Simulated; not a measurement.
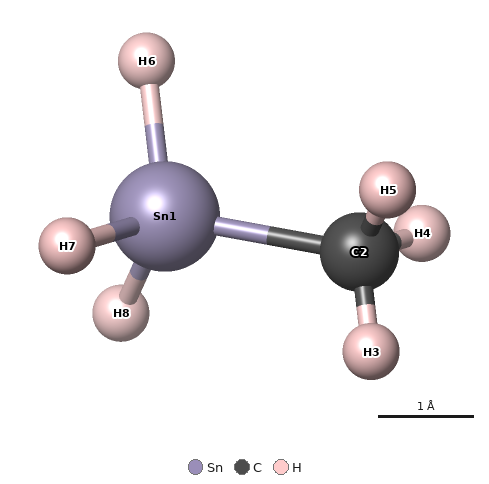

Figure 1. The structure as given in the input (ball-and-stick view, seen at a tilt; atoms are numbered from 1 in the order of the input). Sticks mark near contacts. Bond lengths as drawn: C–H 1.10 Å, C–Sn 2.15 Å and H–Sn 1.72 Å.

**CH₆Sn: molecular dynamics (part 1 of 5)**

System: CH₆Sn.
Method: RKS PBE0/def2-SVP.

It belongs to a series of runs on one base structure; here: dynamics from the start. Figures and captions count atoms from 1; the log counts them from 0 in places.

## Output
```
Engine: dft, aarch64-unknown-linux-gnu
Functional definition: PBE0
  parameter a = 0.25
  parameter kappa = 0.804
  parameter beta = 0.06672455060314922
  exchange = (1 - a)*pbe_x(kappa = kappa, mu = beta*pi^2/3) + a*exact_x
  correlation = pbe_c(beta = beta)
859 factors; integrals over basis functions are off by at most 3.3e-4 eV
mean field evaluation 1: about -6959.0998 eV, gradient 4.1e1 eV
mean field evaluation 2: about -6956.4713 eV, gradient 4.8e1 eV
mean field evaluation 4: about -6963.2851 eV, gradient 6.2e-1 eV
mean field evaluation 8: about -6963.2957 eV, gradient 4.2e-3 eV
mean field -6963.29565577 eV, -255.8963954583 hartree, gradient 7.1e-6 eV, S^2 0.000000; 0 other end points of the search recorded, 0 dependent functions left out
the calculation of the forces begins
reference -6963.29568544 eV, -255.8963965485 hartree; 17, 17 occupied and 53, 53 virtual orbitals, 859 factors
md step     0: t =     0.00 fs  T =  1312.5 K (target 1500.0 K)  F+E_penalty+E_count = -6963.29565577 eV  E_kin = 1.357230 eV  (22 SCF iters)
these checks for a lower state are left out or cut short: starts, cluster_reference, orbital_swaps, neighbouring_geometries, increment
859 factors; integrals over basis functions are off by at most 3.5e-4 eV
mean field evaluation 16: about -6963.2661 eV, gradient 6.4e-2 eV
mean field -6963.26606703 eV, -255.8953080923 hartree, gradient 7.5e-5 eV, S^2 0.000000; 0 other end points of the search recorded, 0 dependent functions left out
the calculation of the forces begins
reference -6963.26609675 eV, -255.8953091843 hartree; 17, 17 occupied and 53, 53 virtual orbitals, 859 factors
md step     1: t =     0.50 fs  T =  1315.8 K (target 1500.0 K)  F+E_penalty+E_count = -6963.26606703 eV  E_kin = 1.360656 eV  (22 SCF iters)
[... from here on the SCF iterations and repeated set-up lines of each step are left out, up to the last step ...]
md step     2: t =     1.00 fs  T =  1264.5 K (target 1500.0 K)  F+E_penalty+E_count = -6963.18726932 eV  E_kin = 1.307573 eV  (22 SCF iters)
md step     3: t =     1.50 fs  T =  1223.6 K (target 1500.0 K)  F+E_penalty+E_count = -6963.08041359 eV  E_kin = 1.265284 eV  (23 SCF iters)
md step     4: t =     2.00 fs  T =  1192.3 K (target 1500.0 K)  F+E_penalty+E_count = -6962.96613329 eV  E_kin = 1.232960 eV  (23 SCF iters)
md step     5: t =     2.50 fs  T =  1111.2 K (target 1500.0 K)  F+E_penalty+E_count = -6962.85998518 eV  E_kin = 1.149042 eV  (23 SCF iters)
md step     6: t =     3.00 fs  T =  1008.8 K (target 1500.0 K)  F+E_penalty+E_count = -6962.77390154 eV  E_kin = 1.043135 eV  (23 SCF iters)
md step     7: t =     3.50 fs  T =   871.7 K (target 1500.0 K)  F+E_penalty+E_count = -6962.71022793 eV  E_kin = 0.901382 eV  (23 SCF iters)
md step     8: t =     4.00 fs  T =   786.3 K (target 1500.0 K)  F+E_penalty+E_count = -6962.66452300 eV  E_kin = 0.813116 eV  (23 SCF iters)
md step     9: t =     4.50 fs  T =   771.6 K (target 1500.0 K)  F+E_penalty+E_count = -6962.62791623 eV  E_kin = 0.797882 eV  (23 SCF iters)
md step    10: t =     5.00 fs  T =   694.4 K (target 1500.0 K)  F+E_penalty+E_count = -6962.60058334 eV  E_kin = 0.718100 eV  (23 SCF iters)
md step    11: t =     5.50 fs  T =   617.5 K (target 1500.0 K)  F+E_penalty+E_count = -6962.58076812 eV  E_kin = 0.638571 eV  (24 SCF iters)
md step    12: t =     6.00 fs  T =   651.1 K (target 1500.0 K)  F+E_penalty+E_count = -6962.55841147 eV  E_kin = 0.673320 eV  (24 SCF iters)
md step    13: t =     6.50 fs  T =   619.5 K (target 1500.0 K)  F+E_penalty+E_count = -6962.52822644 eV  E_kin = 0.640631 eV  (24 SCF iters)
md step    14: t =     7.00 fs  T =   568.1 K (target 1500.0 K)  F+E_penalty+E_count = -6962.50048117 eV  E_kin = 0.587418 eV  (24 SCF iters)
md step    15: t =     7.50 fs  T =   573.8 K (target 1500.0 K)  F+E_penalty+E_count = -6962.49158110 eV  E_kin = 0.593385 eV  (24 SCF iters)
md step    16: t =     8.00 fs  T =   634.5 K (target 1500.0 K)  F+E_penalty+E_count = -6962.50780423 eV  E_kin = 0.656148 eV  (24 SCF iters)
md step    17: t =     8.50 fs  T =   653.2 K (target 1500.0 K)  F+E_penalty+E_count = -6962.55626632 eV  E_kin = 0.675485 eV  (23 SCF iters)
md step    18: t =     9.00 fs  T =   641.5 K (target 1500.0 K)  F+E_penalty+E_count = -6962.62406107 eV  E_kin = 0.663391 eV  (22 SCF iters)
md step    19: t =     9.50 fs  T =   717.5 K (target 1500.0 K)  F+E_penalty+E_count = -6962.68981381 eV  E_kin = 0.741907 eV  (23 SCF iters)
md step    20: t =    10.00 fs  T =   744.7 K (target 1500.0 K)  F+E_penalty+E_count = -6962.73569094 eV  E_kin = 0.770103 eV  (22 SCF iters)
md step    21: t =    10.50 fs  T =   768.9 K (target 1500.0 K)  F+E_penalty+E_count = -6962.74602207 eV  E_kin = 0.795093 eV  (22 SCF iters)
md step    22: t =    11.00 fs  T =   701.8 K (target 1500.0 K)  F+E_penalty+E_count = -6962.71915629 eV  E_kin = 0.725709 eV  (22 SCF iters)
md step    23: t =    11.50 fs  T =   648.1 K (target 1500.0 K)  F+E_penalty+E_count = -6962.66574541 eV  E_kin = 0.670209 eV  (23 SCF iters)
md step    24: t =    12.00 fs  T =   568.8 K (target 1500.0 K)  F+E_penalty+E_count = -6962.61029186 eV  E_kin = 0.588211 eV  (23 SCF iters)
md step    25: t =    12.50 fs  T =   477.7 K (target 1500.0 K)  F+E_penalty+E_count = -6962.57350790 eV  E_kin = 0.493958 eV  (24 SCF iters)
md step    26: t =    13.00 fs  T =   464.9 K (target 1500.0 K)  F+E_penalty+E_count = -6962.55627388 eV  E_kin = 0.480712 eV  (24 SCF iters)
md step    27: t =    13.50 fs  T =   483.9 K (target 1500.0 K)  F+E_penalty+E_count = -6962.55634099 eV  E_kin = 0.500363 eV  (24 SCF iters)
md step    28: t =    14.00 fs  T =   508.9 K (target 1500.0 K)  F+E_penalty+E_count = -6962.56937607 eV  E_kin = 0.526281 eV  (24 SCF iters)
md step    29: t =    14.50 fs  T =   545.7 K (target 1500.0 K)  F+E_penalty+E_count = -6962.59068464 eV  E_kin = 0.564329 eV  (24 SCF iters)
md step    30: t =    15.00 fs  T =   577.9 K (target 1500.0 K)  F+E_penalty+E_count = -6962.61324990 eV  E_kin = 0.597602 eV  (24 SCF iters)
md step    31: t =    15.50 fs  T =   624.5 K (target 1500.0 K)  F+E_penalty+E_count = -6962.62762137 eV  E_kin = 0.645813 eV  (24 SCF iters)
md step    32: t =    16.00 fs  T =   586.8 K (target 1500.0 K)  F+E_penalty+E_count = -6962.62791272 eV  E_kin = 0.606825 eV  (24 SCF iters)
md step    33: t =    16.50 fs  T =   636.7 K (target 1500.0 K)  F+E_penalty+E_count = -6962.61949051 eV  E_kin = 0.658400 eV  (24 SCF iters)
md step    34: t =    17.00 fs  T =   626.7 K (target 1500.0 K)  F+E_penalty+E_count = -6962.61186351 eV  E_kin = 0.648083 eV  (23 SCF iters)
md step    35: t =    17.50 fs  T =   616.4 K (target 1500.0 K)  F+E_penalty+E_count = -6962.60942390 eV  E_kin = 0.637392 eV  (23 SCF iters)
md step    36: t =    18.00 fs  T =   635.1 K (target 1500.0 K)  F+E_penalty+E_count = -6962.61816810 eV  E_kin = 0.656711 eV  (23 SCF iters)
md step    37: t =    18.50 fs  T =   683.9 K (target 1500.0 K)  F+E_penalty+E_count = -6962.64438512 eV  E_kin = 0.707195 eV  (23 SCF iters)
md step    38: t =    19.00 fs  T =   682.4 K (target 1500.0 K)  F+E_penalty+E_count = -6962.68240003 eV  E_kin = 0.705659 eV  (24 SCF iters)
md step    39: t =    19.50 fs  T =   757.8 K (target 1500.0 K)  F+E_penalty+E_count = -6962.71827140 eV  E_kin = 0.783651 eV  (24 SCF iters)
md step    40: t =    20.00 fs  T =   792.0 K (target 1500.0 K)  F+E_penalty+E_count = -6962.73978546 eV  E_kin = 0.819005 eV  (24 SCF iters)
md step    41: t =    20.50 fs  T =   792.5 K (target 1500.0 K)  F+E_penalty+E_count = -6962.74852165 eV  E_kin = 0.819510 eV  (24 SCF iters)
md step    42: t =    21.00 fs  T =   757.5 K (target 1500.0 K)  F+E_penalty+E_count = -6962.74961838 eV  E_kin = 0.783336 eV  (24 SCF iters)
md step    43: t =    21.50 fs  T =   746.4 K (target 1500.0 K)  F+E_penalty+E_count = -6962.73665370 eV  E_kin = 0.771843 eV  (24 SCF iters)
md step    44: t =    22.00 fs  T =   758.6 K (target 1500.0 K)  F+E_penalty+E_count = -6962.69840035 eV  E_kin = 0.784480 eV  (24 SCF iters)
md step    45: t =    22.50 fs  T =   691.0 K (target 1500.0 K)  F+E_penalty+E_count = -6962.64186557 eV  E_kin = 0.714556 eV  (24 SCF iters)
md step    46: t =    23.00 fs  T =   640.1 K (target 1500.0 K)  F+E_penalty+E_count = -6962.58430756 eV  E_kin = 0.661908 eV  (24 SCF iters)
md step    47: t =    23.50 fs  T =   633.1 K (target 1500.0 K)  F+E_penalty+E_count = -6962.54864043 eV  E_kin = 0.654673 eV  (24 SCF iters)
md step    48: t =    24.00 fs  T =   655.7 K (target 1500.0 K)  F+E_penalty+E_count = -6962.55208322 eV  E_kin = 0.678013 eV  (24 SCF iters)
md step    49: t =    24.50 fs  T =   718.0 K (target 1500.0 K)  F+E_penalty+E_count = -6962.59567687 eV  E_kin = 0.742493 eV  (24 SCF iters)
md step    50: t =    25.00 fs  T =   848.3 K (target 1500.0 K)  F+E_penalty+E_count = -6962.65700477 eV  E_kin = 0.877219 eV  (23 SCF iters)
md step    51: t =    25.50 fs  T =   861.9 K (target 1500.0 K)  F+E_penalty+E_count = -6962.70857466 eV  E_kin = 0.891241 eV  (23 SCF iters)
md step    52: t =    26.00 fs  T =   791.7 K (target 1500.0 K)  F+E_penalty+E_count = -6962.74642225 eV  E_kin = 0.818706 eV  (23 SCF iters)
md step    53: t =    26.50 fs  T =   746.6 K (target 1500.0 K)  F+E_penalty+E_count = -6962.77017122 eV  E_kin = 0.771997 eV  (24 SCF iters)
md step    54: t =    27.00 fs  T =   798.6 K (target 1500.0 K)  F+E_penalty+E_count = -6962.78094625 eV  E_kin = 0.825866 eV  (24 SCF iters)
md step    55: t =    27.50 fs  T =   870.7 K (target 1500.0 K)  F+E_penalty+E_count = -6962.78404892 eV  E_kin = 0.900373 eV  (24 SCF iters)
md step    56: t =    28.00 fs  T =   876.5 K (target 1500.0 K)  F+E_penalty+E_count = -6962.78825664 eV  E_kin = 0.906327 eV  (24 SCF iters)
md step    57: t =    28.50 fs  T =   883.6 K (target 1500.0 K)  F+E_penalty+E_count = -6962.80097033 eV  E_kin = 0.913670 eV  (24 SCF iters)
md step    58: t =    29.00 fs  T =   909.5 K (target 1500.0 K)  F+E_penalty+E_count = -6962.82083255 eV  E_kin = 0.940483 eV  (24 SCF iters)
md step    59: t =    29.50 fs  T =   932.3 K (target 1500.0 K)  F+E_penalty+E_count = -6962.83486308 eV  E_kin = 0.964108 eV  (24 SCF iters)
md step    60: t =    30.00 fs  T =   984.2 K (target 1500.0 K)  F+E_penalty+E_count = -6962.83689632 eV  E_kin = 1.017762 eV  (24 SCF iters)
md step    61: t =    30.50 fs  T =  1008.6 K (target 1500.0 K)  F+E_penalty+E_count = -6962.83719748 eV  E_kin = 1.042966 eV  (24 SCF iters)
md step    62: t =    31.00 fs  T =  1000.9 K (target 1500.0 K)  F+E_penalty+E_count = -6962.84587827 eV  E_kin = 1.034995 eV  (22 SCF iters)
md step    63: t =    31.50 fs  T =  1001.9 K (target 1504.0 K)  F+E_penalty+E_count = -6962.85100850 eV  E_kin = 1.036067 eV  (22 SCF iters)
md step    64: t =    32.00 fs  T =  1013.4 K (target 1512.0 K)  F+E_penalty+E_count = -6962.84795517 eV  E_kin = 1.047901 eV  (23 SCF iters)
md step    65: t =    32.50 fs  T =  1016.5 K (target 1519.9 K)  F+E_penalty+E_count = -6962.82519226 eV  E_kin = 1.051152 eV  (23 SCF iters)
md step    66: t =    33.00 fs  T =  1031.5 K (target 1527.9 K)  F+E_penalty+E_count = -6962.77433070 eV  E_kin = 1.066658 eV  (23 SCF iters)
md step    67: t =    33.50 fs  T =   996.2 K (target 1535.9 K)  F+E_penalty+E_count = -6962.70967935 eV  E_kin = 1.030123 eV  (23 SCF iters)
md step    68: t =    34.00 fs  T =   919.4 K (target 1543.9 K)  F+E_penalty+E_count = -6962.64911191 eV  E_kin = 0.950751 eV  (23 SCF iters)
md step    69: t =    34.50 fs  T =   926.8 K (target 1551.9 K)  F+E_penalty+E_count = -6962.60531453 eV  E_kin = 0.958386 eV  (23 SCF iters)
md step    70: t =    35.00 fs  T =   900.6 K (target 1559.8 K)  F+E_penalty+E_count = -6962.58391975 eV  E_kin = 0.931336 eV  (23 SCF iters)
md step    71: t =    35.50 fs  T =   908.5 K (target 1567.8 K)  F+E_penalty+E_count = -6962.58514344 eV  E_kin = 0.939466 eV  (23 SCF iters)
md step    72: t =    36.00 fs  T =   912.7 K (target 1575.8 K)  F+E_penalty+E_count = -6962.59443750 eV  E_kin = 0.943796 eV  (23 SCF iters)
md step    73: t =    36.50 fs  T =   894.6 K (target 1583.8 K)  F+E_penalty+E_count = -6962.59987871 eV  E_kin = 0.925042 eV  (23 SCF iters)
md step    74: t =    37.00 fs  T =   962.9 K (target 1591.8 K)  F+E_penalty+E_count = -6962.59245906 eV  E_kin = 0.995683 eV  (23 SCF iters)
md step    75: t =    37.50 fs  T =   988.4 K (target 1599.7 K)  F+E_penalty+E_count = -6962.56416132 eV  E_kin = 1.022089 eV  (23 SCF iters)
md step    76: t =    38.00 fs  T =   908.2 K (target 1607.7 K)  F+E_penalty+E_count = -6962.52235101 eV  E_kin = 0.939190 eV  (23 SCF iters)
md step    77: t =    38.50 fs  T =   880.1 K (target 1615.7 K)  F+E_penalty+E_count = -6962.48166234 eV  E_kin = 0.910107 eV  (23 SCF iters)
md step    78: t =    39.00 fs  T =   782.0 K (target 1623.7 K)  F+E_penalty+E_count = -6962.45014811 eV  E_kin = 0.808603 eV  (24 SCF iters)
md step    79: t =    39.50 fs  T =   763.3 K (target 1631.6 K)  F+E_penalty+E_count = -6962.42926356 eV  E_kin = 0.789328 eV  (24 SCF iters)
md step    80: t =    40.00 fs  T =   775.9 K (target 1639.6 K)  F+E_penalty+E_count = -6962.41404861 eV  E_kin = 0.802338 eV  (24 SCF iters)
md step    81: t =    40.50 fs  T =   772.3 K (target 1647.6 K)  F+E_penalty+E_count = -6962.39540374 eV  E_kin = 0.798610 eV  (23 SCF iters)
md step    82: t =    41.00 fs  T =   754.8 K (target 1655.6 K)  F+E_penalty+E_count = -6962.37585608 eV  E_kin = 0.780499 eV  (24 SCF iters)
md step    83: t =    41.50 fs  T =   793.7 K (target 1663.6 K)  F+E_penalty+E_count = -6962.35628907 eV  E_kin = 0.820733 eV  (24 SCF iters)
md step    84: t =    42.00 fs  T =   825.4 K (target 1671.5 K)  F+E_penalty+E_count = -6962.34312076 eV  E_kin = 0.853561 eV  (24 SCF iters)
md step    85: t =    42.50 fs  T =   845.7 K (target 1679.5 K)  F+E_penalty+E_count = -6962.33594506 eV  E_kin = 0.874542 eV  (24 SCF iters)
md step    86: t =    43.00 fs  T =   861.6 K (target 1687.5 K)  F+E_penalty+E_count = -6962.32304907 eV  E_kin = 0.890927 eV  (25 SCF iters)
md step    87: t =    43.50 fs  T =   827.4 K (target 1695.5 K)  F+E_penalty+E_count = -6962.30336642 eV  E_kin = 0.855602 eV  (24 SCF iters)
md step    88: t =    44.00 fs  T =   818.8 K (target 1703.5 K)  F+E_penalty+E_count = -6962.27896879 eV  E_kin = 0.846670 eV  (24 SCF iters)
md step    89: t =    44.50 fs  T =   843.0 K (target 1711.4 K)  F+E_penalty+E_count = -6962.25308280 eV  E_kin = 0.871760 eV  (24 SCF iters)
md step    90: t =    45.00 fs  T =   773.1 K (target 1719.4 K)  F+E_penalty+E_count = -6962.25108817 eV  E_kin = 0.799405 eV  (25 SCF iters)
md step    91: t =    45.50 fs  T =   828.7 K (target 1727.4 K)  F+E_penalty+E_count = -6962.29317919 eV  E_kin = 0.856939 eV  (24 SCF iters)
md step    92: t =    46.00 fs  T =   899.0 K (target 1735.4 K)  F+E_penalty+E_count = -6962.37370596 eV  E_kin = 0.929669 eV  (24 SCF iters)
md step    93: t =    46.50 fs  T =  1006.4 K (target 1743.4 K)  F+E_penalty+E_count = -6962.47525494 eV  E_kin = 1.040709 eV  (24 SCF iters)
md step    94: t =    47.00 fs  T =  1083.4 K (target 1751.3 K)  F+E_penalty+E_count = -6962.55802794 eV  E_kin = 1.120321 eV  (24 SCF iters)
md step    95: t =    47.50 fs  T =  1049.7 K (target 1759.3 K)  F+E_penalty+E_count = -6962.60312446 eV  E_kin = 1.085510 eV  (23 SCF iters)
md step    96: t =    48.00 fs  T =  1170.8 K (target 1767.3 K)  F+E_penalty+E_count = -6962.60596869 eV  E_kin = 1.210722 eV  (23 SCF iters)
md step    97: t =    48.50 fs  T =  1194.5 K (target 1775.3 K)  F+E_penalty+E_count = -6962.56887069 eV  E_kin = 1.235212 eV  (24 SCF iters)
md step    98: t =    49.00 fs  T =  1113.4 K (target 1783.2 K)  F+E_penalty+E_count = -6962.50542963 eV  E_kin = 1.151355 eV  (24 SCF iters)
md step    99: t =    49.50 fs  T =  1095.6 K (target 1791.2 K)  F+E_penalty+E_count = -6962.44571820 eV  E_kin = 1.132964 eV  (24 SCF iters)
md step   100: t =    50.00 fs  T =  1073.3 K (target 1799.2 K)  F+E_penalty+E_count = -6962.41221337 eV  E_kin = 1.109867 eV  (24 SCF iters)
md step   101: t =    50.50 fs  T =  1177.3 K (target 1807.2 K)  F+E_penalty+E_count = -6962.40068625 eV  E_kin = 1.217372 eV  (25 SCF iters)
md step   102: t =    51.00 fs  T =  1158.2 K (target 1815.2 K)  F+E_penalty+E_count = -6962.41060625 eV  E_kin = 1.197707 eV  (24 SCF iters)
md step   103: t =    51.50 fs  T =  1165.9 K (target 1823.1 K)  F+E_penalty+E_count = -6962.44648366 eV  E_kin = 1.205609 eV  (24 SCF iters)
md step   104: t =    52.00 fs  T =  1137.9 K (target 1831.1 K)  F+E_penalty+E_count = -6962.50152203 eV  E_kin = 1.176711 eV  (24 SCF iters)
md step   105: t =    52.50 fs  T =  1159.0 K (target 1839.1 K)  F+E_penalty+E_count = -6962.56386141 eV  E_kin = 1.198457 eV  (24 SCF iters)
md step   106: t =    53.00 fs  T =  1193.7 K (target 1847.1 K)  F+E_penalty+E_count = -6962.61756569 eV  E_kin = 1.234421 eV  (24 SCF iters)
md step   107: t =    53.50 fs  T =  1202.7 K (target 1855.1 K)  F+E_penalty+E_count = -6962.63724470 eV  E_kin = 1.243725 eV  (24 SCF iters)
md step   108: t =    54.00 fs  T =  1187.0 K (target 1863.0 K)  F+E_penalty+E_count = -6962.60030561 eV  E_kin = 1.227470 eV  (24 SCF iters)
md step   109: t =    54.50 fs  T =  1103.0 K (target 1871.0 K)  F+E_penalty+E_count = -6962.53099616 eV  E_kin = 1.140623 eV  (24 SCF iters)
md step   110: t =    55.00 fs  T =  1038.8 K (target 1879.0 K)  F+E_penalty+E_count = -6962.47709113 eV  E_kin = 1.074168 eV  (24 SCF iters)
md step   111: t =    55.50 fs  T =  1044.7 K (target 1887.0 K)  F+E_penalty+E_count = -6962.47010211 eV  E_kin = 1.080345 eV  (24 SCF iters)
md step   112: t =    56.00 fs  T =  1118.1 K (target 1894.9 K)  F+E_penalty+E_count = -6962.51933005 eV  E_kin = 1.156191 eV  (24 SCF iters)
md step   113: t =    56.50 fs  T =  1302.3 K (target 1902.9 K)  F+E_penalty+E_count = -6962.60723395 eV  E_kin = 1.346662 eV  (23 SCF iters)
md step   114: t =    57.00 fs  T =  1404.1 K (target 1910.9 K)  F+E_penalty+E_count = -6962.68860222 eV  E_kin = 1.451930 eV  (23 SCF iters)
md step   115: t =    57.50 fs  T =  1338.0 K (target 1918.9 K)  F+E_penalty+E_count = -6962.72841348 eV  E_kin = 1.383562 eV  (23 SCF iters)
md step   116: t =    58.00 fs  T =  1419.9 K (target 1926.9 K)  F+E_penalty+E_count = -6962.72507080 eV  E_kin = 1.468332 eV  (23 SCF iters)
md step   117: t =    58.50 fs  T =  1404.8 K (target 1934.8 K)  F+E_penalty+E_count = -6962.68486198 eV  E_kin = 1.452626 eV  (23 SCF iters)
md step   118: t =    59.00 fs  T =  1437.5 K (target 1942.8 K)  F+E_penalty+E_count = -6962.61940104 eV  E_kin = 1.486495 eV  (24 SCF iters)
md step   119: t =    59.50 fs  T =  1395.0 K (target 1950.8 K)  F+E_penalty+E_count = -6962.52703759 eV  E_kin = 1.442557 eV  (24 SCF iters)
md step   120: t =    60.00 fs  T =  1363.6 K (target 1958.8 K)  F+E_penalty+E_count = -6962.42261683 eV  E_kin = 1.410096 eV  (24 SCF iters)
md step   121: t =    60.50 fs  T =  1456.8 K (target 1966.8 K)  F+E_penalty+E_count = -6962.33620765 eV  E_kin = 1.506486 eV  (24 SCF iters)
md step   122: t =    61.00 fs  T =  1390.3 K (target 1974.7 K)  F+E_penalty+E_count = -6962.27719375 eV  E_kin = 1.437656 eV  (24 SCF iters)
md step   123: t =    61.50 fs  T =  1393.7 K (target 1982.7 K)  F+E_penalty+E_count = -6962.27276931 eV  E_kin = 1.441171 eV  (23 SCF iters)
md step   124: t =    62.00 fs  T =  1415.2 K (target 1990.7 K)  F+E_penalty+E_count = -6962.33622006 eV  E_kin = 1.463412 eV  (23 SCF iters)
md step   125: t =    62.50 fs  T =  1631.7 K (target 1998.7 K)  F+E_penalty+E_count = -6962.43705736 eV  E_kin = 1.687313 eV  (23 SCF iters)
md step   126: t =    63.00 fs  T =  1643.9 K (target 2006.6 K)  F+E_penalty+E_count = -6962.54622066 eV  E_kin = 1.699914 eV  (23 SCF iters)
md step   127: t =    63.50 fs  T =  1753.5 K (target 2014.6 K)  F+E_penalty+E_count = -6962.63180864 eV  E_kin = 1.813254 eV  (23 SCF iters)
md step   128: t =    64.00 fs  T =  1817.7 K (target 2022.6 K)  F+E_penalty+E_count = -6962.66049766 eV  E_kin = 1.879685 eV  (23 SCF iters)
md step   129: t =    64.50 fs  T =  1751.9 K (target 2030.6 K)  F+E_penalty+E_count = -6962.60159197 eV  E_kin = 1.811654 eV  (23 SCF iters)
md step   130: t =    65.00 fs  T =  1635.5 K (target 2038.6 K)  F+E_penalty+E_count = -6962.45417162 eV  E_kin = 1.691207 eV  (23 SCF iters)
md step   131: t =    65.50 fs  T =  1398.7 K (target 2046.5 K)  F+E_penalty+E_count = -6962.24831163 eV  E_kin = 1.446338 eV  (23 SCF iters)
md step   132: t =    66.00 fs  T =  1206.5 K (target 2054.5 K)  F+E_penalty+E_count = -6962.03722749 eV  E_kin = 1.247653 eV  (23 SCF iters)
md step   133: t =    66.50 fs  T =  1022.7 K (target 2062.5 K)  F+E_penalty+E_count = -6961.87603226 eV  E_kin = 1.057579 eV  (23 SCF iters)
md step   134: t =    67.00 fs  T =  1012.7 K (target 2070.5 K)  F+E_penalty+E_count = -6961.81411111 eV  E_kin = 1.047162 eV  (23 SCF iters)
md step   135: t =    67.50 fs  T =  1018.7 K (target 2078.5 K)  F+E_penalty+E_count = -6961.84314848 eV  E_kin = 1.053434 eV  (24 SCF iters)
md step   136: t =    68.00 fs  T =  1133.3 K (target 2086.4 K)  F+E_penalty+E_count = -6961.91541322 eV  E_kin = 1.171901 eV  (24 SCF iters)
```

Timing: the PBE0/def2-SVP dynamics run behind this (8 atoms in its input) took 9.4 min on one thread of Arm Neoverse V2, with a peak memory of 0.13 GiB. Command: `dft run input.yaml --threads 1 --pin off --max-ram 2048MiB --backend cpu --events-out ev --progress --plain --runs-dir out`. The host was shared with other jobs. The program was a development build.
